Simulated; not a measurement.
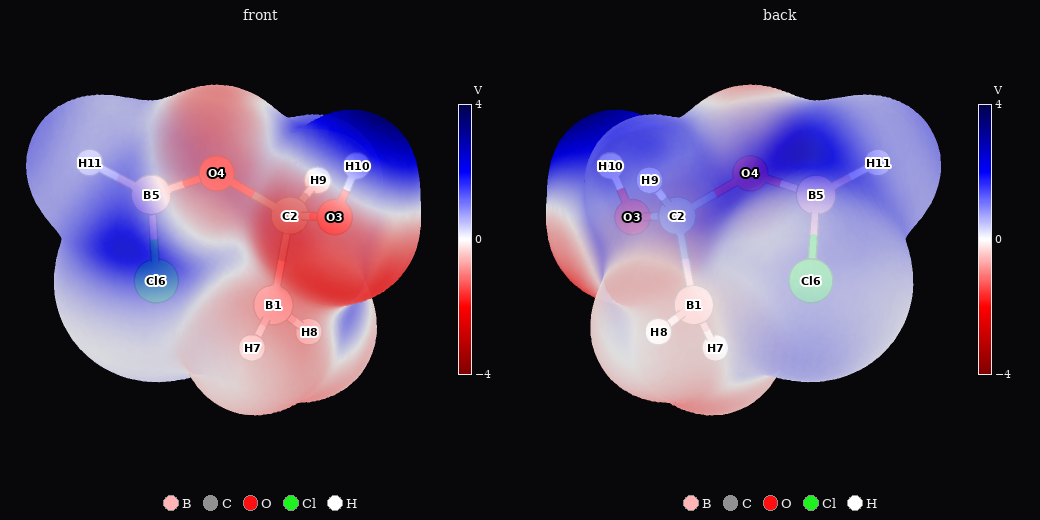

Figure 1: CH₅B₂ClO₂ (SMILES BC(O)OBCl). The electrostatic potential painted on the density surface at 0.004 e/bohr³, seen from the front and from behind; red is negative and blue positive.

The calculation used an electronic-structure code, RKS CAM-B3LYP/def2-SVP.

```xyz
11

B    -1.6951   -0.8086   -0.7490
C    -0.2218   -0.3722   -0.2714
O     0.6311   -1.4101   -0.5614
O    -0.1820   -0.1068    1.1741
B    -1.2603    0.2722    1.8153
Cl   -2.7817    0.3732    0.8234
H    -2.0525   -1.9092   -0.4189
H    -2.1364   -0.3201   -1.7572
H     0.1326    0.5765   -0.7138
H     1.5463   -1.1085   -0.4987
H    -1.3162    0.5568    2.9752
```

Describe the electrostatic potential map.

The most negative region (about −1.7 V, or −39 kcal/mol for a unit charge) lies over O3, the most positive (about +3.3 V, or +76 kcal/mol for a unit charge) over H10. Cl6 shows a σ-hole: about +0.7 V, or +16 kcal/mol for a unit charge at the tip opposite its bond, against about +0.2 V on its flanks. O3 is a likely acceptor of a hydrogen bond.

The CAM-B3LYP/def2-SVP relaxation behind this (11 atoms in its input) took 67 s of wall time on 2 threads of Arm Neoverse V1, with a peak memory of 0.31 GiB. Command: `dft run input.yaml --threads 2 --pin off --max-ram 3072MiB --backend cpu --events-out ev --progress --plain --runs-dir out`. The host was shared with other jobs. The program was a development build.
